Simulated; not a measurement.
Run report: Mo, geometry relaxation

- system: Mo (1 atom in the cell)
- method: DFT, PBE, PAW with the program's default frozen-core files, scalar-relativistic, no spin polarisation

The structure was built on a prototype by a generator; it need not be a known phase. It belongs to a series of runs on one base structure; here: bulk cell relaxed. Figures and captions count atoms from 1; the log counts them from 0 in places.

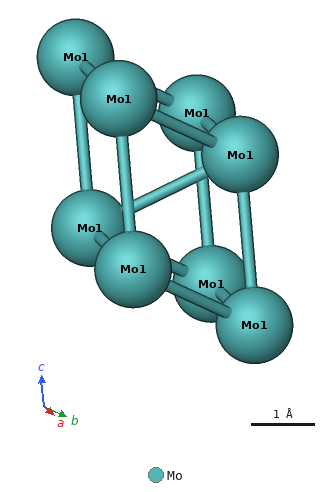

Fig. 1: The structure as given in the input (ball-and-stick view of the cell of the calculation, seen slightly off an axis; atoms are numbered from 1 in the order of the input).

## Input file
```yaml
crystal:
  lattice:
    - [-1.5813925127, 1.5813925127, 1.5813925127]
    - [1.5813925127, -1.5813925127, 1.5813925127]
    - [1.5813925127, 1.5813925127, -1.5813925127]
  atoms:
    - { symbol: Mo, position: [0.0, 0.0, 0.0] }
kpoints:
  mp_grid: { grid: [19, 19, 19] }
scf:
  occupations: { method: fermi_dirac, width: 0.1 }
hamiltonian:
  xc: pbe
  pseudopotentials: { kind: paw }
output:
  forces: true
  stress: true
  write_density: true
  write_potential: true
  elf: true
  volumetric_format: npy
relax:
  f_tol: 0.005
  max_steps: 40
  cell: {}
```

Machine: 1 thread of Arm Neoverse V1, 24 GiB of memory available, shared host.

Command:
```bash
dft run input.yaml --threads 1 --pin off --max-ram 3584MiB --backend cpu --events-out ev --progress --plain --runs-dir out
```

## What the program printed
```
Engine: dft, aarch64-unknown-linux-gnu
Pseudopotentials: kind: paw
Pseudopotential: Mo, paw, valence charge 14, recommended cutoff 420 eV (normal), Mo.paw
Functional definition: PBE
  parameter kappa = 0.804
  parameter beta = 0.06672455060314922
  exchange = pbe_x(kappa = kappa, mu = beta*pi^2/3)
  correlation = pbe_c(beta = beta)
Crystal: 1 atoms, lattice volume = 15.819 Å³
Basis set: ecut = 420 eV, 321 PW (Γ), exchange–correlation on 40×40×40 points (8 copies of the dense FFT grid, shifted against one another)
Bands: 11, of which v1, the nominal top of the filled ones, is band 7 counted from 1 (6 counted from 0)
Symmetry: 48 space group operations
Space group: Im-3m (ITA 229), of the structure as read, at distance tolerance 2.5e-5 Å
k-points: 220 of 6859
Non-local potential: Mo, projectors of the file, l = 0: 3, l = 1: 2, l = 2: 2, l = 3: 1
PAW form: soft (Blöchl's): semilocal exchange-correlation on the pseudo side does not see the compensation charge
PAW one-centre angular grid: Mo, 590 points (default); XC on 64 Gauss nodes
Initial density: superposition of atomic densities (neutral atoms: chi_scale 0, normalization atom), corrected by the library's trained network
Initial wavefunctions: pseudopotential atomic-orbital guess
Functional: x = pbe(κ = 0.804, μ = 0.2195149727645171), c = pbe(β = 0.06672455060314922)
SCF iter   1: F=—  HF=-4956.032314 eV  |F-HF|=—  |Δ(HF+E_count)|=         —  Δρ=2.49e-3  dr2=5.23e-4  ethr=1.77e-3  ⟨swp⟩=5.0  Hψ=14089  notcnv=0
preconditioner: auto → none  [metal: Δε(μ)=0.014 eV  Ē_g=8.228 eV  σ=0.100 eV  W_gap=0.04  n_scr=0 (ndim 8)  ℏωp=22.9 eV  f_vac=0.000  D(μ)=0.63/eV (n_scr^D=0)]
SCF iter   2: F=—  HF=-4956.032287 eV  |F-HF|=—  |Δ(HF+E_count)|=   2.63e-5  Δρ=1.23e-3  dr2=9.20e-5  ethr=3.74e-6  ⟨swp⟩=2.7  Hψ=5587  notcnv=0
SCF iter   3: F=—  HF=-4956.032304 eV  |F-HF|=—  |Δ(HF+E_count)|=   1.68e-5  Δρ=2.84e-4  dr2=9.13e-6  ethr=6.57e-7  ⟨swp⟩=2.0  Hψ=3973  notcnv=0
SCF iter   4: F=—  HF=-4956.032303 eV  |F-HF|=—  |Δ(HF+E_count)|=   7.02e-7  Δρ=5.71e-5  dr2=1.80e-7  ethr=6.52e-8  ⟨swp⟩=2.1  Hψ=3026  notcnv=0
iter 5 did not close the SCF: its close was put off for the readings that it lacked (scf_convergence_deferred on its scf_iter line)
SCF iter   5: F=-4956.032303 eV  HF=-4956.032303 eV  |F-HF|=2.56e-8  |Δ(HF+E_count)|=   7.09e-9  Δρ=2.40e-5  dr2=3.55e-8  ethr=1.29e-9  ⟨swp⟩=2.0  Hψ=3967  notcnv=0
SCF iter   6: F=-4956.032303 eV  HF=-4956.032303 eV  |F-HF|=2.87e-9  |Δ(HF+E_count)|=   1.27e-8  Δρ=8.79e-6  dr2=4.14e-9  ethr=2.54e-10  ⟨swp⟩=4.5  Hψ=12110  notcnv=0
SCF 1 converged in 6 iterations: F = -4956.032303 eV  dr2 = 4.14e-9
  greatest PAW one-centre occupation: 0.998 electrons in one spin orbital (limit 2), on the Mo atom at site 0 (counted from 0), in its partial waves of l = 0
relax step   1: F+E_penalty+E_count = -4956.03230348 eV  Δ(F+E_penalty+E_count) = +0.000e0 eV  max|allowed force component| = 0.000e0 eV/Å  Δτ_max = 0.0000 Å  P = -0.479 GPa  Ω = 15.819 Å³  (6 SCF iters, dr2 threshold 1.00e-7 eV, accepted)
Crystal: 1 atoms, lattice volume = 15.730 Å³
Initial density: handed on by an earlier stage of this run
Initial wavefunctions: those handed on with the density
iter 1 solved again at ethr=5.22e-8 eV; its pass at ethr=3.10e-3 eV (dr2=7.31e-6 eV) is discarded
SCF iter   1: F=—  HF=-4956.032191 eV  |F-HF|=—  |Δ(HF+E_count)|=         —  Δρ=3.17e-4  dr2=5.66e-6  ethr=5.22e-8  ⟨swp⟩=2.2  Hψ=16845  notcnv=0
preconditioner: auto → none  [metal: Δε(μ)=0.004 eV  Ē_g=8.271 eV  σ=0.100 eV  W_gap=0.01  n_scr=0 (ndim 8)  ℏωp=22.9 eV  f_vac=0.000  D(μ)=0.63/eV (n_scr^D=0)]
SCF iter   2: F=—  HF=-4956.032193 eV  |F-HF|=—  |Δ(HF+E_count)|=   2.30e-6  Δρ=1.63e-4  dr2=1.35e-6  ethr=4.04e-8  ⟨swp⟩=1.0  Hψ=2420  notcnv=0
SCF iter   3: F=-4956.032194 eV  HF=-4956.032194 eV  |F-HF|=6.31e-8  |Δ(HF+E_count)|=   9.62e-7  Δρ=2.27e-5  dr2=7.62e-8  ethr=7.14e-10  ⟨swp⟩=5.4  Hψ=13615  notcnv=0
SCF 2 converged in 3 iterations: F = -4956.032194 eV  dr2 = 7.62e-8
relax step   2: F+E_penalty+E_count = -4956.03219372 eV  Δ(F+E_penalty+E_count) = +1.098e-4 eV  max|allowed force component| = 0.000e0 eV/Å  Δτ_max = 0.0000 Å  P = +0.980 GPa  Ω = 15.730 Å³  energy of the carried Pulay correction = +2.599e-5 eV  (3 SCF iters, dr2 threshold 1.00e-7 eV, rejected (line search))
Crystal: 1 atoms, lattice volume = 15.790 Å³
iter 1 solved again at ethr=2.36e-8 eV; its pass at ethr=3.10e-3 eV (dr2=3.30e-6 eV) is discarded
SCF iter   1: F=—  HF=-4956.032355 eV  |F-HF|=—  |Δ(HF+E_count)|=         —  Δρ=2.11e-4  dr2=2.39e-6  ethr=2.36e-8  ⟨swp⟩=2.2  Hψ=16819  notcnv=0
preconditioner: auto → none  [metal: Δε(μ)=0.005 eV  Ē_g=8.239 eV  σ=0.100 eV  W_gap=0.01  n_scr=0 (ndim 8)  ℏωp=22.9 eV  f_vac=0.000  D(μ)=0.63/eV (n_scr^D=0)]
SCF iter   2: F=—  HF=-4956.032355 eV  |F-HF|=—  |Δ(HF+E_count)|=   8.70e-7  Δρ=1.07e-4  dr2=5.87e-7  ethr=1.70e-8  ⟨swp⟩=1.0  Hψ=2420  notcnv=0
SCF iter   3: F=—  HF=-4956.032356 eV  |F-HF|=—  |Δ(HF+E_count)|=   5.62e-7  Δρ=4.68e-6  dr2=1.35e-9  ethr=4.19e-9  ⟨swp⟩=1.4  Hψ=2795  notcnv=0
SCF iter   4: F=—  HF=-4956.032356 eV  |F-HF|=—  |Δ(HF+E_count)|=  8.73e-11  Δρ=2.35e-6  dr2=8.37e-10  ethr=9.63e-12  ⟨swp⟩=2.0  Hψ=4018  notcnv=0
SCF iter   5: F=-4956.032356 eV  HF=-4956.032356 eV  |F-HF|=3.64e-12  |Δ(HF+E_count)|=  3.30e-10  Δρ=3.05e-7  dr2=9.48e-12  ethr=1.00e-12  ⟨swp⟩=3.8  Hψ=10923  notcnv=0
SCF 3 converged in 5 iterations: F = -4956.032356 eV  dr2 = 9.48e-12
relax step   3: F+E_penalty+E_count = -4956.03235597 eV  Δ(F+E_penalty+E_count) = -5.249e-5 eV  max|allowed force component| = 0.000e0 eV/Å  Δτ_max = 0.0000 Å  P = -0.003 GPa  Ω = 15.790 Å³  energy of the carried Pulay correction = +8.548e-6 eV  (5 SCF iters, accepted)
Initial wavefunctions: pseudopotential atomic-orbital guess (no wavefunctions were taken with the density)
iter 1 solved again at ethr=2.26e-8 eV; its pass at ethr=3.10e-3 eV (dr2=3.17e-6 eV) is discarded
SCF iter   1: F=—  HF=-4956.032350 eV  |F-HF|=—  |Δ(HF+E_count)|=         —  Δρ=3.06e-6  dr2=1.87e-10  ethr=2.26e-8  ⟨swp⟩=3.2  Hψ=21316  notcnv=0
eigensolver tolerance schedule: the retry pair's looser diagonalisation over-reported the residual by 16979.57 of it (diagonalisation noise at 0.14 of the residual, at the tolerance the schedule requests for it); recorded, not acted on — ethr = c·dr2/N_el stays at c = 1.0e-1
SCF iter   2: F=—  HF=-4956.032350 eV  |F-HF|=—  |Δ(HF+E_count)|=   3.32e-7  Δρ=1.66e-6  dr2=5.74e-11  ethr=1.33e-12  ⟨swp⟩=2.7  Hψ=4440  notcnv=0
SCF iter   3: F=-4956.032350 eV  HF=-4956.032350 eV  |F-HF|=5.46e-12  |Δ(HF+E_count)|=  3.82e-11  Δρ=3.25e-7  dr2=7.63e-12  ethr=1.00e-12  ⟨swp⟩=3.3  Hψ=10568  notcnv=0
SCF 4 converged in 3 iterations: F = -4956.032350 eV  dr2 = 7.63e-12
relax step   4: F+E_penalty+E_count = -4956.03234953 eV  Δ(F+E_penalty+E_count) = +6.445e-6 eV  max|allowed force component| = 0.000e0 eV/Å  Δτ_max = 0.0000 Å  P = -0.003 GPa  Ω = 15.790 Å³  stress off target by 3.31e-3 GPa  SCF on the basis re-selected at this cell (its energy is not comparable with the rows above)  (3 SCF iters)
```

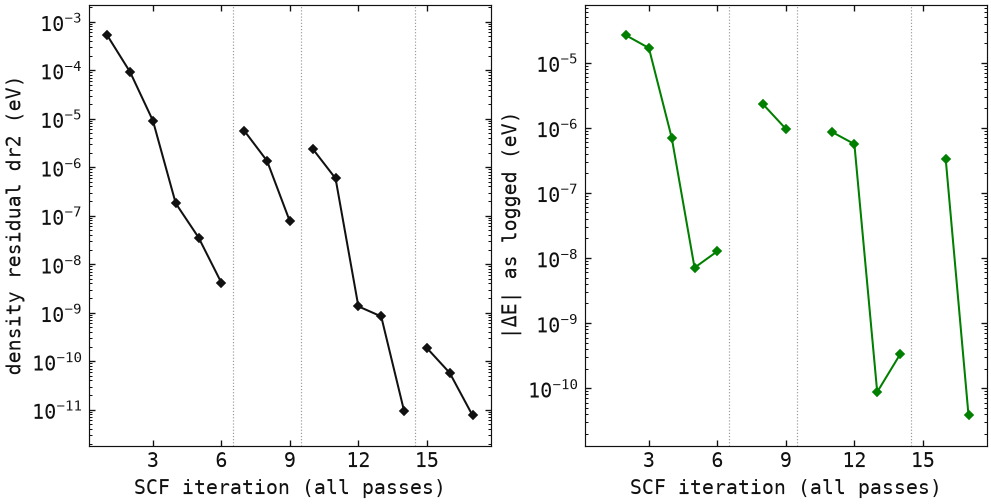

Fig. 2: Convergence of the self-consistent field: density residual dr2 and size of the energy change against the SCF iteration. The dotted lines part the SCF passes of the relaxation: geometry steps, rejected trials and re-solves on a re-selected basis. The passes take 6, 3, 5 and 3 iterations.

```
basis re-selected at this cell: Δ(F+E_penalty+E_count) = +6.445e-6 eV, ΔP = +0.000 GPa vs the last step (what re-selecting the basis moved, of the pressure what is left beyond the Pulay correction that the steps carried, after the strain that the cell walked since its last selection, with what the two solves' SCF thresholds leave and, on support functions, any second-order correction that the steps lacked; it is no measure of the basis error at this ecutwfc). This SCF's stress stands 3.31e-3 GPa from its target on what of the cell is left free (relax.cell.stress_tol is 5.00e-2 GPa) and its largest allowed force component is 0.00e0 eV/Å (relax.f_tol is 5.00e-3 eV/Å): within both
SCF converged after 3 iterations
Free energy (F): -4956.032350 eV
Harris-Foulkes:  -4956.032350 eV  (|F-HF|=5.46e-12)
Internal energy: -4956.011192 eV  (E = F + TS)
E sigma→0 (E₀):  -4956.021771 eV
Entropy (-TS):   -0.021158 eV (-21.158 meV/atom)
Fermi energy:    20.856408 eV
--- Per-component energies (eV) ---
  E_band       = -58.127038
  E_kinetic    = 440.622557
  E_local      = -791.088226  (includes V_loc(G=0)·N_el)
  E_nonlocal   = 142.555843
  E_hartree    = 261.310790
  E_xc         = -183.487966
  E_vxc        = -229.007604  (∫ρ·V_xc dr)
  E_paw        = -3201.178929  (= ΣΔE_a)
  E_vpaw       = -143.831302  (= ΣTr[D̂ρ^β])
  E_aug_tail   = 0.000042  (compensation charges beyond the density's cutoff)
  E_ewald      = -1624.745303
  E_smearing   = -0.021158  (= −TS)
  E_closure    = -0.000000  (closes the sum)
  Σ components = -4956.032350   (vs F -4956.032350, Δ=0.00e0)
--- Forces (eV/Å), atoms counted from 1 ---
  atom   1  Mo     0.00000000     0.00000000     0.00000000
  max |Σ_I F_I| component: 4.72e-32 eV/Å
--- Stress (GPa, compression-positive) ---
       -0.003306       0.000000       0.000000
        0.000000      -0.003306       0.000000
       -0.000000       0.000000      -0.003306
  P = ⅓ Tr σ = -0.0033 GPa (-0.033 kbar)
--- Band table (eV; the first three rows and the last of 220) ---
  k-point 0: bands = ["-40.4199", "-13.7026", "-13.7026", "-13.7026", "13.6651", "19.5155", "19.5155", "19.5155", "22.5012", "22.5012", "35.5389"]
  k-point 1: bands = ["-40.4132", "-13.7419", "-13.7147", "-13.7028", "13.7868", "19.4470", "19.5050", "19.6292", "22.3988", "22.5031", "35.6296"]
  k-point 2: bands = ["-40.3937", "-13.8548", "-13.7497", "-13.7036", "14.1365", "19.2552", "19.4591", "19.9661", "22.1648", "22.5126", "35.8527"]
  k-point 219: bands = ["-39.9897", "-14.6388", "-14.6317", "-14.6317", "15.5344", "15.5552", "24.5964", "24.5964", "24.7274", "29.6566", "30.0818"]
--- Relaxed structure (3 steps of the walk, 2 accepted, 1 SCFs on fresh bases) ---
  F+E_penalty+E_count = -4956.03234953 eV   max|allowed force component| = 0.000e0 eV/Å   (the final SCF, on the basis selected at the relaxed cell)
  cell:  # Å, volume = 15.7898 Å³
    - [-1.5804199572708393, 1.5804199572708393, 1.5804199572708393]
    - [1.5804199572708393, -1.5804199572708393, 1.5804199572708393]
    - [1.5804199572708393, 1.5804199572708393, -1.5804199572708393]
  atoms:
    - { symbol: Mo, position: [0.0, 0.0, 0.0] }
```

## File rho_z.tsv
```
# z_ang	rho[e/angstrom^3]
# format = dft-planar-average/11
# lattice	-1.580419957	1.580419957	1.580419957
# lattice	1.580419957	-1.580419957	1.580419957
# lattice	1.580419957	1.580419957	-1.580419957
# sites	1
# site	42	0.000000000	0.000000000	0.000000000
0.000000	1.596199e0
0.136868	1.560364e0
0.273737	1.451673e0
0.410605	1.273629e0
0.547474	1.047344e0
0.684342	8.118132e-1
0.821210	6.074622e-1
0.958079	4.593731e-1
1.094947	3.707140e-1
1.231815	3.280531e-1
1.368684	3.158793e-1
1.505552	3.280531e-1
1.642421	3.707140e-1
1.779289	4.593731e-1
1.916157	6.074622e-1
2.053026	8.118132e-1
2.189894	1.047344e0
2.326763	1.273629e0
2.463631	1.451673e0
2.600499	1.560364e0
```

## Trajectory as extended XYZ (Å, eV, eV/Å), 4 frames, from step=1 to step=4
```
1
Lattice="-1.5814 1.5814 1.5814 1.5814 -1.5814 1.5814 1.5814 1.5814 -1.5814" Properties=species:S:1:pos:R:3:forces:R:3 step=1 energy=-4956.03230 pressure_GPa=-0.48
Mo    0.0000    0.0000    0.0000    0.0000   0.0000   0.0000
1
Lattice="-1.5784 1.5784 1.5784 1.5784 -1.5784 1.5784 1.5784 1.5784 -1.5784" Properties=species:S:1:pos:R:3:forces:R:3 step=2 energy=-4956.03219 pressure_GPa=0.98 accepted=F
Mo    0.0000    0.0000    0.0000    0.0000   0.0000   0.0000
1
Lattice="-1.5804 1.5804 1.5804 1.5804 -1.5804 1.5804 1.5804 1.5804 -1.5804" Properties=species:S:1:pos:R:3:forces:R:3 step=3 energy=-4956.03236 pressure_GPa=-0.00
Mo    0.0000    0.0000    0.0000    0.0000   0.0000   0.0000
1
Lattice="-1.5804 1.5804 1.5804 1.5804 -1.5804 1.5804 1.5804 1.5804 -1.5804" Properties=species:S:1:pos:R:3:forces:R:3 step=4 energy=-4956.03235 pressure_GPa=-0.00
Mo    0.0000    0.0000    0.0000    0.0000   0.0000   0.0000
```

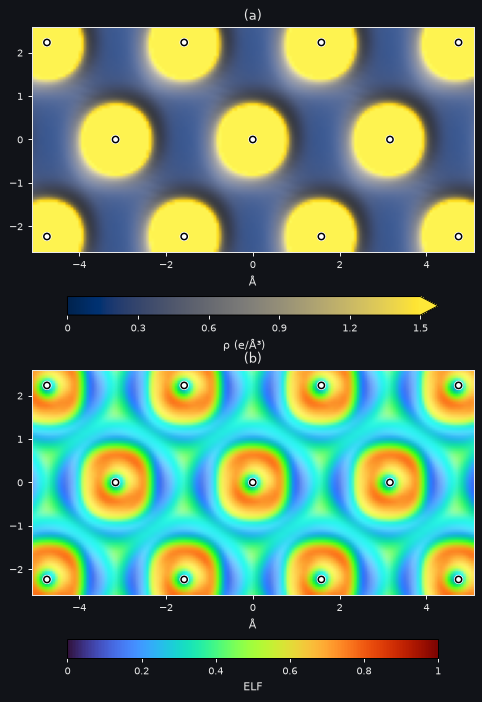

Fig. 3: (a) valence charge density (pseudo); (b) ELF on the (11̄0) plane of the conventional cell. Circles mark the nuclei in the plane (Mo). Atoms in the plane: Mo. Mo–Mo (2.74 Å): the density is about 0.37 e/Å³ at the midpoint; the ELF is about 0.30 at the midpoint (no localised pair between them). Away from the nuclei the density in this plane falls to 0.24 e/Å³ at its lowest. The strong features right at Mo lie inside the PAW spheres (semicore, d or f shells) and say nothing about bonding. The fields are those of the smooth PAW valence density.

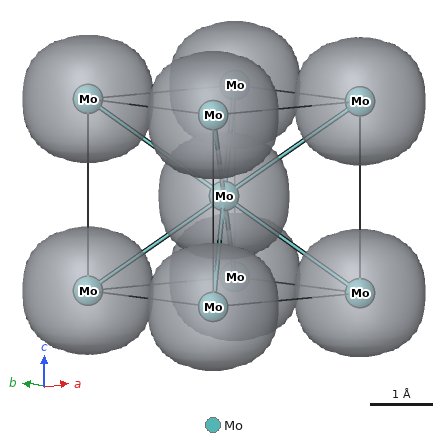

Fig. 4: Isosurface of the valence charge density (pseudo) at 0.5 e/Å³ (grey), seen at an oblique angle. Sticks mark near contacts. The outline is the cell set on symmetry axes. At this value the density breaks into separate islands; it holds about 75 % of the electrons treated as valence (semicore included). It is pinched off along the Mo–Mo (2.74 Å) contacts. On the grid the lowest density along these lines, outside the cores, is 0.37 e/Å³ (Mo–Mo, 2.74 Å).

## Results in brief

| quantity | value |
| --- | --- |
| outcome | converged |
| space group (tolerance 0.01 Å) | Im-3m (229) |
| electrons treated | 14 |
| free energy | −4956.0323 eV |
| Fermi energy | 20.856 eV |
| pressure | 0.00 GPa |
| final volume | 15.79 Å³ |
| largest force (length of the vector) at the end | under 0.001 eV/Å |
| final cell | a = 2.737 Å, b = 2.737 Å, c = 2.737 Å, α = 109.47°, β = 109.47°, γ = 109.47° |
| wall time | 8.8 s |
| peak memory | 0.32 GiB |
